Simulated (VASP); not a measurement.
# Sound and unsound inputs on Nb3Ga, part 2 of 4

Which changes to a sound input spoil a run on Nb3Ga, which are harmless, and which give a warning? All runs use PBEsol. The start is a cell from a database of measured crystal structures.

VASP 6.6.1; PBEsol; plane waves and PAW (Nb_sv, Ga_d).

Still holding for the runs below: The k-mesh is coarse for a metal.

So far. Step 2 (Reference run): The pressure is -4.76 GPa and the largest force 0.000 eV/Å, so the cell is not at a minimum at these settings.

### Step 4. Total energy, forces and stress (PBEsol), changed input

This run is made with a changed input; what comes of it follows.

INCAR

```
SYSTEM = Nb3Ga
PREC = Accurate
ENCUT = 400
EDIFF = 1E-06
NELM = 50
ISMEAR = -1
SIGMA = 0.05
LREAL = .FALSE.
ALGO = Damped
GGA = PS
NBANDS = 64
LASPH = .TRUE.
LORBIT = 11
LWAVE = .FALSE.
LCHARG = .FALSE.
KPAR = 8
ISIF = 2
TIME = 8
```

POSCAR

```
Nb3Ga
1.0
    5.1640000000      0.0000000000      0.0000000000
    0.0000000000      5.1640000000      0.0000000000
    0.0000000000      0.0000000000      5.1640000000
Nb Ga
6 2
Direct
    0.2500000000      0.0000000000      0.5000000000
    0.5000000000      0.7500000000      0.0000000000
    0.7500000000      0.0000000000      0.5000000000
    0.5000000000      0.2500000000      0.0000000000
    0.0000000000      0.5000000000      0.7500000000
    0.0000000000      0.5000000000      0.2500000000
    0.0000000000      0.0000000000      0.0000000000
    0.5000000000      0.5000000000      0.5000000000
```

KPOINTS

```
Automatic mesh
0
Gamma
5 5 5
0 0 0
```

PAW data sets: Nb_sv and Ga_d (PBE family, release 64).

The run is started by

```console
mpirun -np 8 vasp_std
```

Output:

```text
[... set-up lines as in an earlier step ...]
 entering main loop
       N       E                     dE             d eps       ncg     rms           ort
DAV:   1     0.202892591248E+04    0.20289E+04   -0.36815E+04   640   0.202E+03
DAV:   2     0.467638291889E+03   -0.15613E+04   -0.15262E+04   640   0.707E+02
DAV:   3     0.330782221750E+02   -0.43456E+03   -0.41964E+03   640   0.337E+02
DAV:   4    -0.448926953969E+02   -0.77971E+02   -0.75142E+02   640   0.147E+02
[...]
DMP:  48     0.150564838302E+04   -0.27244E+03   -0.25252E+04   640   0.226E+03  -0.268E+03
DMP:  49     0.132626177949E+04   -0.17939E+03   -0.15291E+04   640   0.147E+03  -0.133E+03
DMP:  50     0.114433116832E+04   -0.18193E+03   -0.12601E+04   640   0.999E+02  -0.173E+03
 final diagonalization occupied
 -----------------------------------------------------------------------------
|                                                                             |
|           W    W    AA    RRRRR   N    N  II  N    N   GGGG   !!!           |
|           W    W   A  A   R    R  NN   N  II  NN   N  G    G  !!!           |
|           W    W  A    A  R    R  N N  N  II  N N  N  G       !!!           |
|           W WW W  AAAAAA  RRRRR   N  N N  II  N  N N  G  GGG   !            |
|           WW  WW  A    A  R   R   N   NN  II  N   NN  G    G                |
|           W    W  A    A  R    R  N    N  II  N    N   GGGG   !!!           |
|                                                                             |
|     The electronic self-consistency was not achieved in the given           |
|     number of steps (NELM). The forces and other quantities evaluated       |
|     might not be reliable so examine the results carefully. If you find     |
|     spurious results, we suggest increasing NELM, if you were close to      |
|     convergence or switching to a different ALGO or adjusting the           |
|     density mixing parameters otherwise.                                    |
|                                                                             |
 -----------------------------------------------------------------------------

   1 F= 0.11443312E+04 E0= 0.11443312E+04  d E =0.000000E+00
```

It took 18 s on 8 MPI ranks of Intel Xeon 6975P-C (Granite Rapids), shared host; peak memory 2.1 GiB.

Parts of OUTCAR (step 4):

```text
 k-point     1 :       0.0000    0.0000    0.0000
  band No.  band energies     occupation
    ...
     48      15.9441      2.00000
     49      16.5348      2.00000
     50      17.9937      2.00000
     51      18.7081      2.00000
     52      19.9269      2.00000
     53      11.0786      0.00000
     54       1.0922      0.00000
     55      -3.4315      0.00000
     56     -10.0172      0.00000
     57      -9.8714      0.00000
    ...

  Total     -217.8841694   -217.8841694   -217.8841694      0.0000000      0.0000000      0.0000000
  in kB    -2534.9976370  -2534.9976370  -2534.9976370      0.0000000      0.0000000      0.0000000
  external PRESSURE =   -2534.9976370 kB  Pullay stress =       0.0000000 kB

 POSITION                                       TOTAL-FORCE (eV/Angst)
 -----------------------------------------------------------------------------------
      1.29100      0.00000      2.58200         0.000000     -0.000000     -0.000000
      2.58200      3.87300      0.00000         0.000000     -0.000000      0.000000
      3.87300      0.00000      2.58200        -0.000000      0.000000     -0.000000
      2.58200      1.29100      0.00000         0.000000      0.000000      0.000000
      0.00000      2.58200      3.87300         0.000000      0.000000     -0.000000
      0.00000      2.58200      1.29100         0.000000      0.000000      0.000000
      0.00000      0.00000      0.00000        -0.000000      0.000000     -0.000000
      2.58200      2.58200      2.58200        -0.000000      0.000000     -0.000000
 -----------------------------------------------------------------------------------
    total drift:                                0.000000      0.000000     -0.000000

  FREE ENERGIE OF THE ION-ELECTRON SYSTEM (eV)
  ---------------------------------------------------
  free  energy   TOTEN  =      1144.3311683150 eV

  energy  without entropy=     1144.3311683150  energy(sigma->0) =     1144.33116832

[... 9 parts as in an earlier step ...]

[... 10 further parts left out ...]
```

The electronic loop ended without reaching EDIFF, so its numbers are not used.

The fault in the input: damping step far too long (ALGO = "Damped" and TIME = 8.0). Lower TIME to 0.4 or under.

### Step 5. Self-consistent run (PBEsol), changed input

A single point gives energy, forces and stress at these settings. Some settings are moved from the usual, to see what they do.

INCAR

```
SYSTEM = Nb3Ga
PREC = Accurate
ENCUT = 400
EDIFF = 0.001
NELM = 100
ISMEAR = -1
SIGMA = 0.05
LREAL = Auto
ALGO = Normal
GGA = PS
NBANDS = 64
LASPH = .TRUE.
LORBIT = 11
LWAVE = .FALSE.
LCHARG = .FALSE.
KPAR = 8
ISIF = 2
```

POSCAR is that of step 4.

KPOINTS

```
Automatic mesh
0
Monkhorst-Pack
5 5 5
0 0 0
```

The run is started by

```console
mpirun -np 8 vasp_std
```

Output:

```text
[banner, memory and clock lines left out]
running    8 mpi-ranks, on    1 nodes
 distrk:  each k-point on    1 cores,    8 groups
 distr:  one band on    1 cores,    1 groups

 POSCAR found type information on POSCAR NbGa
 POSCAR found :  2 types and       8 ions
 [... a notice as in an earlier step ...]

|                                                                             |
|               ----> ADVICE to this user running VASP <----                  |
|                                                                             |
|     You have a (more or less) 'small supercell' and for smaller cells       |
|     it is recommended to use the reciprocal-space projection scheme!        |
|     The real-space optimization is not efficient for small cells and it     |
|     is also less accurate ...                                               |
|     Therefore, set LREAL=.FALSE. in the INCAR file.                         |
|                                                                             |

 [... a notice as in an earlier step ...]

 LDA part: xc-table for (Slater+PW92), standard interpolation
 POSCAR, INCAR and KPOINTS ok, starting setup
 FFT: planning ... GRIDC
 FFT: planning ... GRID_SOFT
 FFT: planning ... GRID
 WAVECAR not read
 entering main loop
       N       E                     dE             d eps       ncg     rms          rms(c)
DAV:   1     0.143931054878E+04    0.14393E+04   -0.44037E+04  1464   0.193E+03
DAV:   2     0.130572514310E+03   -0.13087E+04   -0.12714E+04  1360   0.718E+02
DAV:   3    -0.539759350021E+02   -0.18455E+03   -0.17706E+03  1752   0.215E+02
DAV:   4    -0.757205060315E+02   -0.21745E+02   -0.21266E+02  1984   0.648E+01
DAV:   5    -0.773187575318E+02   -0.15983E+01   -0.15862E+01  2312   0.152E+01    0.190E+01
DAV:   6    -0.742952124379E+02    0.30235E+01   -0.87635E+00  1736   0.144E+01    0.637E+00
DAV:   7    -0.740327838183E+02    0.26243E+00   -0.21139E+00  2056   0.682E+00    0.264E+00
DAV:   8    -0.740342874741E+02   -0.15037E-02   -0.17770E-01  1840   0.185E+00    0.104E+00
DAV:   9    -0.740358763507E+02   -0.15889E-02   -0.34347E-02  1904   0.103E+00    0.349E-01
DAV:  10    -0.740361833251E+02   -0.30697E-03   -0.64536E-03  1536   0.393E-01
   1 F= -.74036183E+02 E0= -.73987819E+02  d E =-.967292E-01
```

Wall time 9 s (8 MPI ranks); peak memory 1.9 GiB; 67 s of CPU time.

Parts of OUTCAR (step 5):

```text
   NELECT =     104.0000    total number of electrons

 E-fermi :  10.3346

 k-point     1 :       0.0000    0.0000    0.0000
  band No.  band energies     occupation
    ...
     50       9.8568      1.99986
     51       9.8568      1.99986
     52       9.8568      1.99986
     53      10.3117      1.22499
     54      10.3117      1.22499
     55      13.0557      0.00000
     56      13.0563      0.00000
     57      13.0589      0.00000
     58      13.3458      0.00000
     59      14.1597      0.00000
    ...

  Total       -4.8405444     -4.8405444     -4.8405444      0.0000000     -0.0000000     -0.0000000
  in kB      -56.3178527    -56.3178527    -56.3178527      0.0000000     -0.0000000     -0.0000000
  external PRESSURE =     -56.3178527 kB  Pullay stress =       0.0000000 kB

 POSITION                                       TOTAL-FORCE (eV/Angst)
 -----------------------------------------------------------------------------------
      1.29100      0.00000      2.58200         0.000000      0.000000      0.000000
      2.58200      3.87300      0.00000         0.000000     -0.000000      0.000000
      3.87300      0.00000      2.58200        -0.000000     -0.000000      0.000000
      2.58200      1.29100      0.00000        -0.000000      0.000000     -0.000000
      0.00000      2.58200      3.87300         0.000000     -0.000000     -0.000000
      0.00000      2.58200      1.29100        -0.000000      0.000000      0.000000
      0.00000      0.00000      0.00000        -0.000000      0.000000     -0.000000
      2.58200      2.58200      2.58200        -0.000000      0.000000     -0.000000
 -----------------------------------------------------------------------------------
    total drift:                                0.000000      0.000000     -0.000000

  FREE ENERGIE OF THE ION-ELECTRON SYSTEM (eV)
  ---------------------------------------------------
  free  energy   TOTEN  =       -74.0361833251 eV

  energy  without entropy=      -73.9394541280  energy(sigma->0) =      -73.98781873

[... 9 parts as in an earlier step ...]

[... 8 further parts left out ...]
```

The run converged; its settings lie outside those of the reference runs, so its numbers are set aside.

Against the sound run on this cell (reference run) the energy at zero smearing moves by -0.0 meV an atom and the pressure by -0.87 GPa.

Settings moved from the usual: EDIFF = 0.001 and LREAL = Auto.

### Step 6. Full relaxation (PBEsol), changed input

Properties are meant for the cell that this level of theory prefers, so cell and atoms are relaxed first (ISIF = 3) until forces and stress are small; EDIFFG sets the threshold. Some settings are moved from the usual, to see what they do.

INCAR

```
SYSTEM = Nb3Ga
PREC = Accurate
ENCUT = 400
EDIFF = 1E-06
NELM = 100
ISMEAR = -1
SIGMA = 0.05
LREAL = .FALSE.
ALGO = Normal
GGA = PS
NBANDS = 64
LASPH = .TRUE.
LORBIT = 11
LWAVE = .FALSE.
LCHARG = .FALSE.
KPAR = 8
IBRION = 2
NSW = 60
ISIF = 3
EDIFFG = -0.01
PSTRESS = 500
POTIM = 0.2
```

POSCAR is that of step 5.

KPOINTS

```
Automatic mesh
0
Gamma
5 5 5
0 0 0
```

The run is started by

```console
mpirun -np 8 vasp_std
```

Output:

```text
[... set-up lines as in an earlier step ...]
 entering main loop
       N       E                     dE             d eps       ncg     rms          rms(c)
[... 13 cycles as in an earlier step ...]
   1 F= -.31060737E+02 E0= -.31012386E+02  d E =-.310607E+02
 curvature:   0.00 expect dE= 0.000E+00 dE for cont linesearch  0.000E+00
 trial: gam= 0.00000 g(F)=  0.194E-49 g(S)=  0.160E+02 ort = 0.000E+00 (trialstep = 0.100E+01)
 search vector abs. value=  0.160E+02
 bond charge predicted
       N       E                     dE             d eps       ncg     rms          rms(c)
DAV:   1    -0.201256790373E+03   -0.12722E+03   -0.36215E+03  1448   0.417E+02    0.129E+02
DAV:   2    -0.821040287534E+02    0.11915E+03   -0.38916E+02  1384   0.352E+02    0.473E+01
DAV:   3    -0.614269829526E+02    0.20677E+02   -0.23850E+02  1536   0.114E+02    0.429E+01
DAV:   4    -0.618928698824E+02   -0.46589E+00   -0.24992E+01  1784   0.401E+01    0.346E+01
DAV:   5    -0.635809299222E+02   -0.16881E+01   -0.68803E+00  2192   0.181E+01    0.483E+00
DAV:   6    -0.634253446924E+02    0.15559E+00   -0.82081E+00  2168   0.136E+01    0.505E+00
DAV:   7    -0.633712060541E+02    0.54139E-01   -0.58771E-01  2064   0.384E+00    0.306E+00
DAV:   8    -0.634076973647E+02   -0.36491E-01   -0.10389E-01  1944   0.171E+00    0.395E+00
DAV:   9    -0.634088523214E+02   -0.11550E-02   -0.13344E-01  1928   0.266E+00    0.151E-01
DAV:  10    -0.634099018999E+02   -0.10496E-02   -0.10687E-02  1960   0.597E-01    0.398E-01
DAV:  11    -0.634098643910E+02    0.37509E-04   -0.17067E-03  2320   0.169E-01    0.198E-01
DAV:  12    -0.634098262640E+02    0.38127E-04   -0.35266E-04  1896   0.117E-01    0.128E-02
DAV:  13    -0.634098225510E+02    0.37130E-05   -0.47687E-05  2160   0.344E-02    0.944E-03
DAV:  14    -0.634098232106E+02   -0.65961E-06   -0.33033E-06  1232   0.112E-02
   2 F= -.33472704E+02 E0= -.33434659E+02  d E =-.241197E+01
[...]
3 F= -.36364290E+02 E0= -.36325080E+02  d E =-.530355E+01
[...]
4 F= -.36364972E+02 E0= -.36325387E+02  d E =-.530424E+01
[...]
5 F= -.36365136E+02 E0= -.36325781E+02  d E =-.163921E-03
 trial-energy change:   -0.000164  1 .order   -0.000168   -0.001071    0.000734
 step:   0.5440(harm=  0.5470)  dis= 0.00000  next Energy=   -36.365287 (dE=-0.315E-03)
 bond charge predicted
       N       E                     dE             d eps       ncg     rms          rms(c)
DAV:   1    -0.710505915991E+02    0.36951E-01   -0.31913E-02  1320   0.143E+00    0.248E-01
DAV:   2    -0.710499445506E+02    0.64705E-03   -0.38638E-03  1608   0.482E-01    0.129E-01
DAV:   3    -0.710496397321E+02    0.30482E-03   -0.16133E-03  1832   0.224E-01    0.755E-02
DAV:   4    -0.710496456546E+02   -0.59224E-05   -0.17534E-04  1696   0.640E-02    0.353E-02
DAV:   5    -0.710496579899E+02   -0.12335E-04   -0.36921E-05  2048   0.193E-02    0.205E-02
DAV:   6    -0.710496670257E+02   -0.90357E-05   -0.11798E-05  1776   0.136E-02    0.657E-03
DAV:   7    -0.710496679088E+02   -0.88316E-06   -0.17386E-06   936   0.878E-03
   6 F= -.36365288E+02 E0= -.36325839E+02  d E =-.315621E-03
 curvature:  -0.27 expect dE=-0.115E-08 dE for cont linesearch -0.115E-08
 trial: gam= 0.00000 g(F)=  0.245E-50 g(S)=  0.420E-08 ort =-0.221E-05 (trialstep = 0.847E+00)
 search vector abs. value=  0.430E-08
 reached required accuracy - stopping structural energy minimisation
```

Wall time 38 s (8 MPI ranks); peak memory 2.2 GiB.

Parts of OUTCAR (step 6):

```text
   NELECT =     104.0000    total number of electrons

 E-fermi :  13.3978

 k-point     1 :       0.0000    0.0000    0.0000
  band No.  band energies     occupation
    ...
     50      12.7366      2.00000
     51      12.7366      2.00000
     52      12.7366      2.00000
     53      13.3375      1.53911
     54      13.3375      1.53911
     55      16.7878      0.00000
     56      16.7878      0.00000
     57      16.7878      0.00000
     58      17.6903      0.00000
     59      18.2776      0.00000
    ...

  Total       34.6836186     34.6836186     34.6836186     -0.0000000      0.0000000     -0.0000000
  in kB      499.9890204    499.9890204    499.9890204     -0.0000000      0.0000000     -0.0000000
  external PRESSURE =      -0.0109796 kB  Pullay stress =     500.0000000 kB

 POSITION                                       TOTAL-FORCE (eV/Angst)
 -----------------------------------------------------------------------------------
      1.20198      0.00000      2.40397         0.000000      0.000000      0.000000
      2.40397      3.60595     -0.00000         0.000000     -0.000000     -0.000000
      3.60595     -0.00000      2.40397        -0.000000     -0.000000     -0.000000
      2.40397      1.20198     -0.00000        -0.000000     -0.000000      0.000000
      0.00000      2.40397      3.60595        -0.000000     -0.000000      0.000000
      0.00000      2.40397      1.20198        -0.000000      0.000000     -0.000000
      0.00000      4.80793     -0.00000         0.000000     -0.000000      0.000000
      2.40397      2.40397      2.40397         0.000000     -0.000000      0.000000
 -----------------------------------------------------------------------------------
    total drift:                                0.000000      0.000000     -0.000000

  FREE ENERGIE OF THE ION-ELECTRON SYSTEM (eV)
  ---------------------------------------------------
  free  energy   TOTEN  =       -71.0496679088 eV

  energy  without entropy=      -70.9707709213  energy(sigma->0) =      -71.01021942

 reached required accuracy - stopping structural energy minimisation

[... 8 parts as in an earlier step ...]

[... 9 further parts left out ...]
```

PSTRESS = 500 sets a target pressure of 50 GPa, a physical condition rather than a numerical setting. Under PSTRESS the energies of the steps are enthalpies, with the pressure-volume term. After so large a change of volume the plane waves of the start cell no longer fit, so the final stress carries a basis-set error. The run keeps the 48 symmetry operations of its start, so it cannot find a distortion of lower symmetry.

The steps of the relaxation:

| step | energy less that of the first step (eV) | largest force (eV/Å) | pressure (GPa) | volume (Å³) |
| --- | --- | --- | --- | --- |
| 1 | 0.0000 | 0.0000 | -4.76 | 137.71 |
| 2 | -2.4120 | 0.0000 | 117.26 | 95.93 |
| 3 | -5.3036 | 0.0000 | 48.98 | 111.45 |
| 4 | -5.3042 | 0.0000 | 50.58 | 110.97 |
| 5 | -5.3044 | 0.0000 | 49.60 | 111.26 |
| 6 | -5.3046 | 0.0000 | 50.00 | 111.14 |

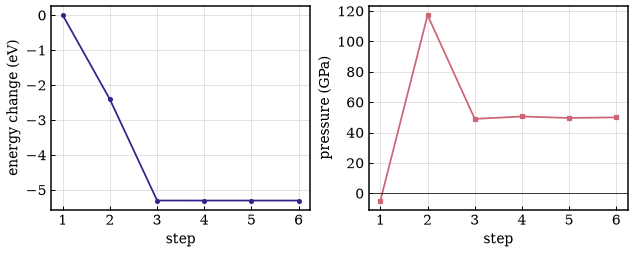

Energy and pressure along the relaxation.

| conventional cell, symmetrised | before | after | change |
| --- | --- | --- | --- |
| a (Å) | 5.164 | 4.808 | -6.9 % |
| b (Å) | 5.164 | 4.808 | -6.9 % |
| c (Å) | 5.164 | 4.808 | -6.9 % |
| volume (Å³/atom) | 17.21 | 13.89 | -19.3 % |

The relaxed structure:

```
Nb Ga
1.0
     4.80793    0.00000    0.00000
     0.00000    4.80793    0.00000
     0.00000    0.00000    4.80793
Nb Ga
6 2
Direct
  0.25000 0.00000 0.50000
  0.50000 0.75000 0.00000
  0.75000 0.00000 0.50000
  0.50000 0.25000 0.00000
  0.00000 0.50000 0.75000
  0.00000 0.50000 0.25000
  0.00000 0.00000 0.00000
  0.50000 0.50000 0.50000
```

Numbers from this step:

```
free energy (TOTEN)             : -71.0497 eV
energy at zero smearing         : -71.0102 eV
enthalpy                        : -36.37 eV
Fermi energy                    : 13.40 eV
pressure                        : 50.00 GPa
SCF cycles over all ionic steps : 63
```

It ends with forces that vanish by symmetry and a pressure of 50.00 GPa.

(Part 2 of 4 ends here.)

[Lines on the potential files, build, host, timing and source positions are cut from VASP's logs without a mark.]

[Logs are printed without paths, hosts, clocks, repeated set-up lines and the standing remarks that a program may print on its own settings, such as how far it seeks lower states.]

[Hosts, paths, dates, database ids (printed as entryN), source tags and the programs' standing remarks are cut or masked in the printed files.]

[A measured line is paired with the nearest computed mode of its activity, which favours agreement.]

[In band tables of VASP the shares of atoms and orbitals are scaled to a sum of 1 inside the atoms' spheres.]
